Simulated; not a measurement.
Ru: geometry relaxation

Ru (P6₃/mmc, 2 atoms in the cell), set up with DFT, PBE, plane waves, PAW.

The structure was built on a prototype by a generator; it need not be a known phase.

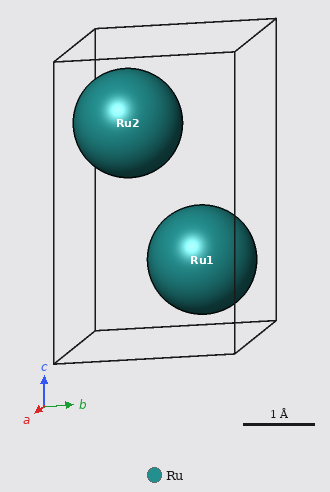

*The starting structure (spheres-only view of the cell of the calculation, seen slightly off an axis; atoms are numbered from 1 in the order of the input).*

### Outcome

- outcome: refused by the program
- space group (tolerance 0.01 Å): P6₃/mmc (194)
- hardware: 1 thread of Intel Xeon (Granite Rapids), 64 GiB of memory available, shared host

### Diagnosis

This input holds a deliberate fault: an unknown element (`crystal.atoms[0].symbol`). The program refused the input: “YAML parse error: error: line 7 column 17: `Xx` is not an element symbol (H … Og, case-exact) --> <input>:7:17 | 5 | - [0.0, 0.0, 4.3698522191] 6 | atoms: 7 | - { symbol: Xx, position: [0.3333333333, 0.6666666667, 0.25] } | ^ `Xx` is not an element symbol (H … Og, case-exact) 8 | - { symbol: Ru, position: …”

### Input
```yaml
crystal:
  lattice:
    - [2.6974396414, 0.0, 0.0]
    - [-1.3487198207, 2.3360512546, 0.0]
    - [0.0, 0.0, 4.3698522191]
  atoms:
    - { symbol: Xx, position: [0.3333333333, 0.6666666667, 0.25] }
    - { symbol: Ru, position: [0.6666666667, 0.3333333333, 0.75] }
kpoints:
  mp_grid: { grid: [18, 18, 10] }
scf:
  occupations: { method: fermi_dirac, width: 0.1 }
  max_iter: 80
hamiltonian:
  xc: pbe
  pseudopotentials: { kind: paw }
output:
  forces: true
  stress: true
relax:
  f_tol: 0.005
  max_steps: 40
  cell: {}
```

Run as:
```bash
dft run input.yaml --threads 1 --pin off --max-ram 3584MiB --backend cpu --events-out ev --progress --plain --runs-dir out
```

### What the program printed
```
Error: YAML parse error: error: line 7 column 17: `Xx` is not an element symbol (H … Og, case-exact)
 --> <input>:7:17
  |
5 |     - [0.0, 0.0, 4.3698522191]
6 |   atoms:
7 |     - { symbol: Xx, position: [0.3333333333, 0.6666666667, 0.25] }
  |                 ^ `Xx` is not an element symbol (H … Og, case-exact)
8 |     - { symbol: Ru, position: [0.6666666667, 0.3333333333, 0.75] }
9 | kpoints:
  |
```

Cost: the run behind this (2 atoms in its input) lasted 0.02 s of wall time on one thread of Intel Xeon 6975P-C (Granite Rapids). The machine was shared, so the time is rough. The program was a development build.
